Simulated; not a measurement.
System: BaZrO₃, space group P4/mmm (No. 123) (cell built by us, not taken from a database).

The given structure:
```xyz
5
Lattice="4.2054 0.0000 0.0000 0.0000 4.2054 0.0000 0.0000 0.0000 4.3315" Properties=species:S:1:pos:R:3 pbc="T T T"
Ba    0.0000    0.0000    0.0000
Zr    2.1027    2.1027    2.1658
O     2.1027    2.1027    0.0000
O     2.1027    0.0000    2.1658
O     0.0000    2.1027    2.1658
```

How it was computed, with an electronic-structure code: Born effective charges by linear response at the zone centre, in units of the proton charge, Cartesian axes of the given cell; DFT, r2SCAN, plane waves, PAW. Level: r2SCAN, no spin polarisation.

periodic directions 3; potentials PAW; wave cutoff 500 eV; k mesh 6×6×6.

Predict the mean Born effective charge of each atom. The cases: Ba; Zr; O 1; O 2; O 3.

The largest in size is that of Zr, 6.01 e, and the charges add up to 0.00 e. O 2 and O 3 are equally anisotropic; for O 2: its diagonal components run from −4.85 to −1.94 e. The Born charge xx, in e, is 2.701 for Ba, 6.125 for Zr, −2.035 for O 1, −1.938 for O 2 and −4.853 for O 3. The Born charge zz, in e, is 2.683 for Ba, 5.788 for Zr, −4.526 for O 1, −1.973 for O 2 and −1.973 for O 3.

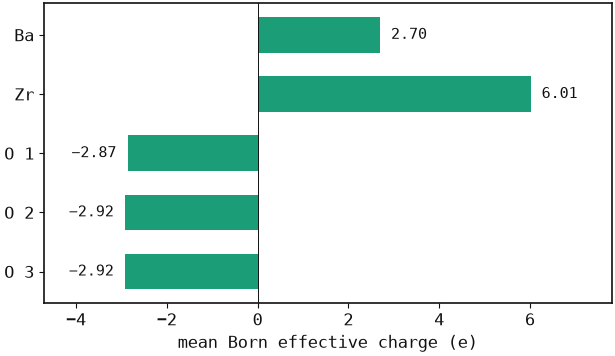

Limits of the calculation: empty bands loosely converged; reference bands not vouched for.

Timing: the run behind this (5 atoms in its input) took 44 s (wall time) on one NVIDIA H100 GPU, with 2 threads of AMD EPYC 7R13 (Zen 3). The host was shared, so the time is rough. The program was a development build.
